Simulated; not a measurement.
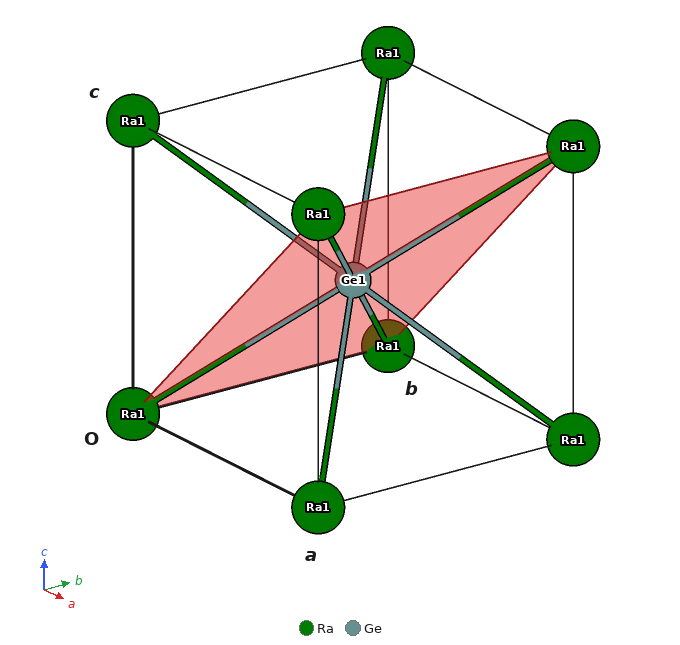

For RaGe, the input geometry of an electronic-structure calculation (not necessarily at equilibrium); the starting structure was generated, so it need not be a known form of this composition: the shaded plane is a symmetry element of the crystal. All values are computed from the atomic coordinates in the standard setting (tolerance 0.002 Å).

a = 4.487 Å, b = 4.487 Å, c = 4.487 Å, α = 90.00°, β = 90.00°, γ = 90.00°.

| atom | x | y | z |
| --- | --- | --- | --- |
| Ra1 | 0.0000 | 0.0000 | 0.0000 |
| Ge1 | 0.5000 | 0.5000 | 0.5000 |

Question: Is it a mirror or a glide plane, and what is the operation?

Answer: It is a mirror plane, parallel to (1 0 −1), through (1/2, 1/2, 1/2): x, y, z → z, y, x.

Question: Onto which atom does it carry each atom (up to whole multiples of a, b and c)?

Answer: Ra1 → Ra1, Ge1 → Ge1.

Question: What is the crystal's space group?

Answer: No. 221, Pm-3m.

The PBEsol single point behind this (2 atoms in its input) took 0.79 s on 4 threads of Arm Neoverse V2. Launch command: `dft run input.yaml --threads 4 --pin off --max-ram 4096MiB --backend cpu --events-out ev --progress --plain --runs-dir out`. The host was shared, and the program was a development build.
